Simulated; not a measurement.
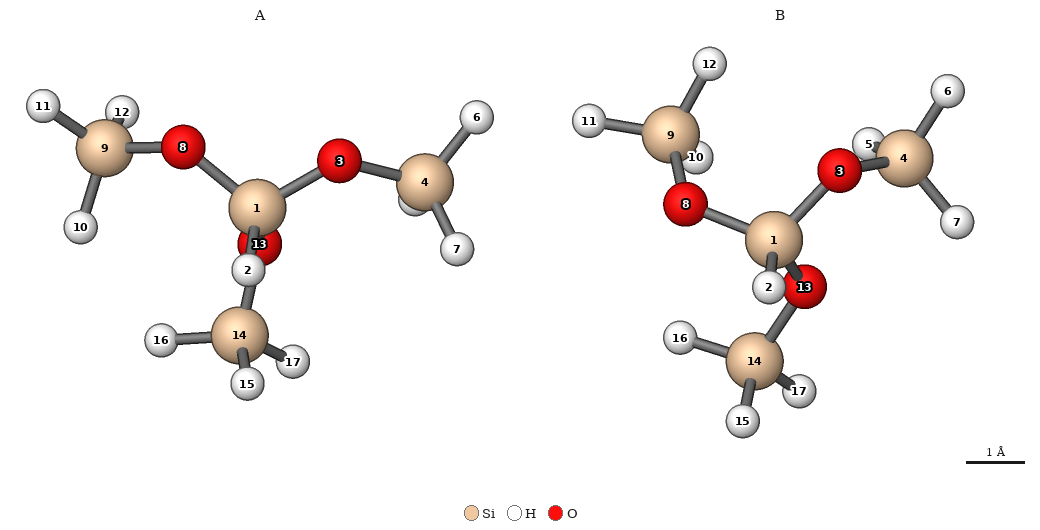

Two geometries of Si4H10O3, drawn at one scale. One is the start of a relaxation, the other its converged end. A ball-and-stick model, seen at a tilt.

These are results of RKS B3LYP-D4/STO-3G, not measurements. Set-up: no spin polarisation; force threshold 0.02 eV/Å; at most 40 steps.

Q: Which one is relaxed?

A: Structure B is the relaxed one. The run prepares the start of a later molecular dynamics calculation, from a guessed geometry. The energy falls by 8.16 kcal/mol in 32 accepted moves (33 points after the start). Largest force component: 0.77 eV/Å at the start, 0.018 eV/Å at the end. The line search rejected the trial step at point 4 of the run, counted from 0. H10 moves most after the best rigid fit: 2.43 Å. By element the largest moves are H 2.43 Å, O 1.05 Å, Si 0.89 Å. Some distances before and after: O3–Si4 1.680 → 1.699 Å, O13–Si14 1.680 → 1.692 Å, Si14–H15 1.460 → 1.451 Å. Among the angles between lasting bonds that change: Si1–O3–Si4 125.0° → 117.9°, O3–Si1–O13 109.5° → 102.7°, Si1–O8–Si9 125.0° → 119.5°. Among other motions, groups turn about Si1–O8 by about 90°, Si1–O13 by about 55°, Si1–O3 by about 40°. The run took 2.8 min on 1 thread of Arm Neoverse V2 (shared host), peak memory 0.18 GiB.

Limits of the set-up: STO-3G is a minimal basis, so the numbers are rough.
